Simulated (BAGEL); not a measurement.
# doublet [SiH3]2+ at 5 levels

Wanted: a comparison of 5 runs (UHF/STO-3G, ROHF/6-31G*, ROHF/aug-cc-pVTZ, UHF/aug-cc-pVTZ, NEVPT2(5,7)/aug-cc-pVTZ) of doublet [SiH3]2+. 

The calculation is run with BAGEL 1.2.2.

2 further runs of the same task are left out: 2 that didn't finish.

## 1. The structure to begin with

[SiH3]2+ has 4 atoms, charge +2, and is taken as a doublet. SMILES of the parent species: `[SiH3+]`. The shape is that of a PBE0-D4/def2-TZVP optimisation. That shape belongs to the parent species and isn't relaxed for this state.

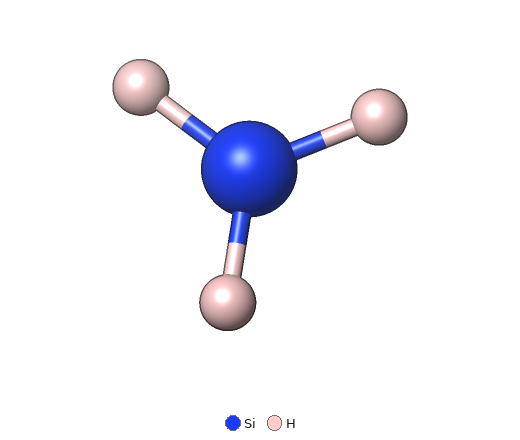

Viewed from a chosen angle; silicon blue, hydrogen pink.

## 2. A single-point energy at UHF/STO-3G (density fitting with qzvpp-jkfit) (run 1)

input.json

```json
{ "bagel": [

{
  "title": "molecule",
  "basis": "sto-3g",
  "df_basis": "qzvpp-jkfit",
  "angstrom": true,
  "geometry": [
    { "atom": "Si", "xyz": [       0.000000,       0.000000,       0.000000 ] },
    { "atom": "H", "xyz": [       0.686900,       0.675400,       1.113000 ] },
    { "atom": "H", "xyz": [      -0.118400,      -1.467200,      -0.009900 ] },
    { "atom": "H", "xyz": [      -0.568500,       0.791700,      -1.103100 ] }
  ]
},

{
  "title": "uhf",
  "charge": 2,
  "nopen": 1
},

{
  "title": "print",
  "file": "orbitals.molden",
  "orbitals": true
}

]}
```

Run with:

```sh
$ BAGEL_NUM_THREADS=1 BAGEL input.json > input.out
```

The log of the run:

```text
* using 1 threads per process

  ===============================================================
  ===============================================================

  *** Geometry ***

  { "atom" : "Si", "xyz" : [      0.000000,      0.000000,      0.000000 ] },
  { "atom" : "H", "xyz" : [      1.298053,      1.276321,      2.103265 ] },
  { "atom" : "H", "xyz" : [     -0.223744,     -2.772606,     -0.018708 ] },
  { "atom" : "H", "xyz" : [     -1.074309,      1.496096,     -2.084557 ] },

  Number of auxiliary basis functions:      182

  Since a DF basis is specified, we compute 2- and 3-index integrals:
    o Being stored without compression. Storage requirement is 0.000 GB

  Number of basis functions:       12
  Number of electrons      :       17

    * METHOD: MOLECULE                             0.02

  *** Open-shell HF ***

  === Nuclear Repulsion ===
    15.7214500870

      * DIIS with orbital gradients will be used.

  === UHF iteration (sto-3g) ===
      0       -286.30773501          0.05054291           0.00
      1       -286.35349443          0.00856996           0.00
      2       -286.35569438          0.00407757           0.00
      3       -286.35641800          0.00156888           0.00
      4       -286.35653472          0.00020551           0.00
      5       -286.35654042          0.00005459           0.00
      6       -286.35654159          0.00001413           0.00
      7       -286.35654179          0.00000793           0.00
      8       -286.35654185          0.00000269           0.00
      9       -286.35654185          0.00000193           0.00
     10       -286.35654185          0.00000196           0.00
     11       -286.35654185          0.00000167           0.00
     12       -286.35654185          0.00000071           0.00
     13       -286.35654185          0.00000021           0.00
     14       -286.35654185          0.00000003           0.00
     15       -286.35654185          0.00000002           0.00
     16       -286.35654185          0.00000000           0.00
    * SCF iteration converged.

    * S^2 (UHF) is 0.7666

    * Permanent dipole moment:
           (    0.042328,     0.524465,     0.003544) a.u.

    * METHOD: UHF                                  0.04

    * METHOD: PRINT                                0.00

  ===============================================================
```

It took 0.26 s on 1 thread of Intel Xeon Platinum 8488C (Sapphire Rapids), shared host.

## 3. The energy at ROHF/6-31G(d) (density fitting with qzvpp-jkfit, spherical functions) (run 2)

calc.json

```json
{ "bagel" : [

{
  "title" : "molecule",
  "basis" : "6-31gs.json",
  "df_basis" : "qzvpp-jkfit",
  "angstrom" : "true",
  "geometry" : [
    { "atom" : "Si", "xyz" : [       0.000000,       0.000000,       0.000000 ] },
    { "atom" : "H", "xyz" : [       0.686900,       0.675400,       1.113000 ] },
    { "atom" : "H", "xyz" : [      -0.118400,      -1.467200,      -0.009900 ] },
    { "atom" : "H", "xyz" : [      -0.568500,       0.791700,      -1.103100 ] }
  ]
},

{ "title" : "rohf", "charge" : 2, "nopen" : 1 },

{ "title" : "print", "file" : "orbitals.molden", "orbitals" : "true" }

]}
```

The basis set 6-31G* is read from a file made from the Basis Set Exchange's data (not shown).

Run with:

```sh
$ BAGEL_NUM_THREADS=1 BAGEL calc.json > calc.out
```

The log of the run:

```text
* using 1 threads per process

  ===============================================================
  ===============================================================

  *** Geometry ***

  { "atom" : "Si", "xyz" : [      0.000000,      0.000000,      0.000000 ] },
  { "atom" : "H", "xyz" : [      1.298053,      1.276321,      2.103265 ] },
  { "atom" : "H", "xyz" : [     -0.223744,     -2.772606,     -0.018708 ] },
  { "atom" : "H", "xyz" : [     -1.074309,      1.496096,     -2.084557 ] },

  Number of auxiliary basis functions:      182

  Since a DF basis is specified, we compute 2- and 3-index integrals:
    o Being stored without compression. Storage requirement is 0.001 GB

  Number of basis functions:       24
  Number of electrons      :       17

    * METHOD: MOLECULE                             0.03

  *** Open-shell HF ***

  === Nuclear Repulsion ===
    15.7214500870

      * DIIS with orbital gradients will be used.

  === ROHF iteration (6-31gs.json) ===
      0       -289.47965438          0.04771089           0.00
      1       -289.57233463          0.01277020           0.00
      2       -289.57724193          0.00689577           0.00
      3       -289.57922089          0.00416392           0.00
      4       -289.58006666          0.00048488           0.00
      5       -289.58072208          0.00021796           0.00
      6       -289.58078173          0.00009713           0.00
      7       -289.58076558          0.00007609           0.00
      8       -289.58075615          0.00004392           0.00
      9       -289.58076757          0.00000968           0.00
     10       -289.58076359          0.00000462           0.00
     11       -289.58076373          0.00000137           0.00
     12       -289.58076396          0.00000050           0.00
     13       -289.58076388          0.00000020           0.00
     14       -289.58076393          0.00000003           0.00
     15       -289.58076393          0.00000001           0.00
    * SCF iteration converged.

    * S^2 (ROHF) is 0.7500

    * Permanent dipole moment:
           (    0.059729,     0.740066,     0.005003) a.u.

    * METHOD: ROHF                                 0.08

    * METHOD: PRINT                                0.00

  ===============================================================
```

It took 0.34 s on 1 thread of Intel Xeon Platinum 8488C (Sapphire Rapids), shared host.

Runs 3 to 4 aren't shown in full; the table further down has their settings and results.

## 4. The energy at NEVPT2(5,7)/aug-cc-pVTZ (density fitting with qzvpp-jkfit) (run 5)

Changes to input.json since step 2:

```diff
@@ -4,3 +4,3 @@
   "title": "molecule",
-  "basis": "sto-3g",
+  "basis": "aug-cc-pvtz.json",
   "df_basis": "qzvpp-jkfit",
@@ -16,5 +16,4 @@
 {
-  "title": "uhf",
-  "charge": 2,
-  "nopen": 1
+  "title": "hf",
+  "charge": 3
 },
@@ -22,5 +21,22 @@
 {
-  "title": "print",
-  "file": "orbitals.molden",
-  "orbitals": true
+  "title": "casscf",
+  "nstate": 1,
+  "nact": 7,
+  "nclosed": 5,
+  "charge": 2,
+  "nspin": 1,
+  "maxiter": 200,
+  "natocc": true
+},
+
+{
+  "title": "nevpt2",
+  "nstate": 1,
+  "nact": 7,
+  "nclosed": 5,
+  "charge": 2,
+  "nspin": 1,
+  "maxiter": 200,
+  "natocc": true,
+  "ncore": 5
 }
```

The basis set aug-cc-pVTZ is read from a file made from the Basis Set Exchange's data (not shown).

Run with:

```sh
$ BAGEL_NUM_THREADS=1 BAGEL input.json > input.out
```

The log of the run:

```text
* using 1 threads per process

  ===============================================================
  ===============================================================

  *** Geometry ***

  { "atom" : "Si", "xyz" : [      0.000000,      0.000000,      0.000000 ] },
  { "atom" : "H", "xyz" : [      1.298053,      1.276321,      2.103265 ] },
  { "atom" : "H", "xyz" : [     -0.223744,     -2.772606,     -0.018708 ] },
  { "atom" : "H", "xyz" : [     -1.074309,      1.496096,     -2.084557 ] },

  Number of auxiliary basis functions:      182

  Since a DF basis is specified, we compute 2- and 3-index integrals:
    o Being stored without compression. Storage requirement is 0.021 GB

  Number of basis functions:      119
  Number of electrons      :       17

[... 15 lines left out ...]
    * SCF iteration converged.
[... 1 line left out ...]
    * Permanent dipole moment:
[... 22 lines left out ...]
    * Second-order optimization converged. *
[... 11 lines left out ...]
     * ci vector, state   0, <S^2> = 0.7500
       22a....    -0.9663859240
       2aba...     0.1293842301
       2baa...     0.0647876436
       2.a2...    -0.0646067051
       2aab...     0.0645965865
       a2ba...    -0.0615730187
       2.a.2..    -0.0546177927
       .2a...2    -0.0518626826
       2.2..a.    -0.0504766783

    * METHOD: CASSCF                               7.41

    * freezing 5 orbitals

  === DF-NEVPT2 calculation ===

    * 3-index integral transformation done
    * assembly done

      NEVPT2 correlation energy:   -0.0341485293      0.06

          (+0)      0.0000000000
          (+0)'     0.0000000000
          (+1)      0.0000000000
          (+1)'     0.0000000000
          (+2)      0.0000000000
          (-1)      0.0000000000
          (-1)'    -0.0130527835
          (-2)     -0.0210957458

      NEVPT2 total energy:       -289.7115688642

    * METHOD: NEVPT2                               1.09

  ===============================================================
```

Run time: 9 s. Hardware: 1 thread of Intel Xeon Platinum 8488C (Sapphire Rapids), shared host; peak memory 0.22 GiB.

## 5. Overview of the runs

| run | level | iteration cap | active rule | energy (Eh) | ⟨S²⟩ | wall time |
| --- | --- | --- | --- | --- | --- | --- |
| 1 | UHF/STO-3G (density fitting with qzvpp-jkfit) | – | – | -286.356542 | 0.767 | 0.26 s |
| 2 | ROHF/6-31G* (density fitting with qzvpp-jkfit, spherical functions) | – | – | -289.580764 | 0.750 | 0.34 s |
| 3 | ROHF/aug-cc-pVTZ (density fitting with qzvpp-jkfit) | – | – | -289.618947 | 0.750 | 0.88 s |
| 4 | UHF/aug-cc-pVTZ (density fitting with qzvpp-jkfit) | – | – | -289.623640 | 0.776 | 1.1 s |
| 5 | NEVPT2(5,7)/aug-cc-pVTZ (density fitting with qzvpp-jkfit) | 200 | valence | -289.711569 | – | 9 s |

## 6. What came out

| quantity | value |
| --- | --- |
| run 5: total energy | -289.71157 Eh |

In words: In run 1 the basis is minimal, so the values are rough. All runs together took 12 s, the longest 9 s.
